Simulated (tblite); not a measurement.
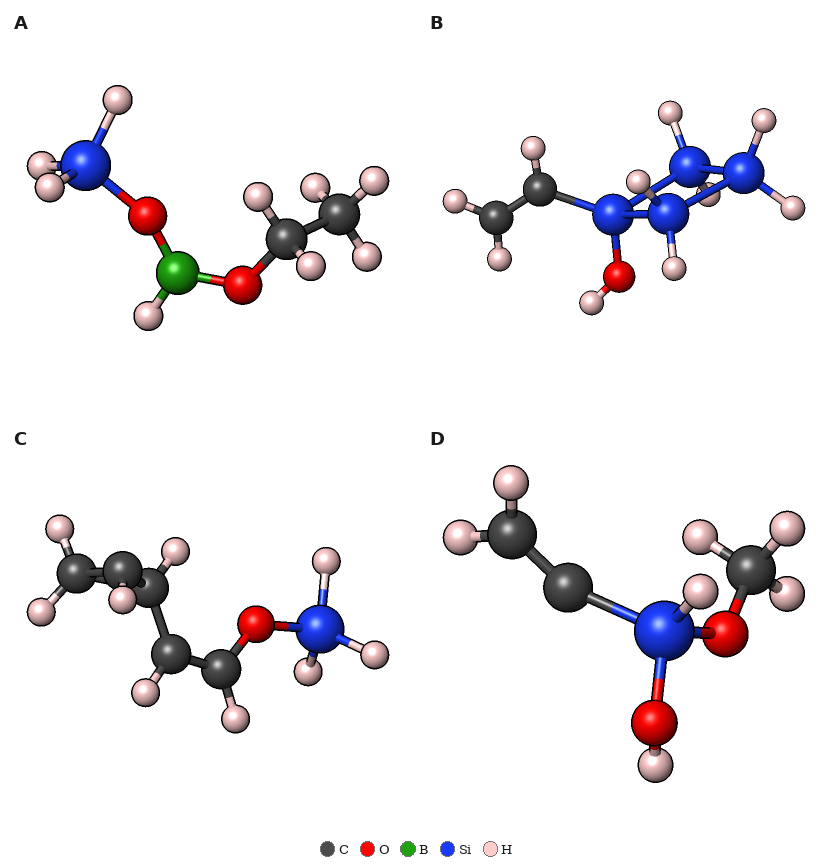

Simulated data, not a measurement (program: tblite).

Match each picture to its SMILES.
(1) C=[C][Si@@H](O)OC
(2) [CH2+][CH][Si]1(O)[SiH2][SiH2][SiH2]1
(3) CCOBO[SiH3]
(4) [SiH3]O/C=C\[C@@H]1[CH]C1

Answer. A is (3), B is (2), C is (4), D is (1).

Time and hardware: 4 timed runs behind this (inputs of 13 to 17 atoms) needed 0.43 to 1.3 s of wall time each, on one thread of AMD EPYC or Intel Xeon at 2.7 GHz. The hosts were shared, so the times are rough.
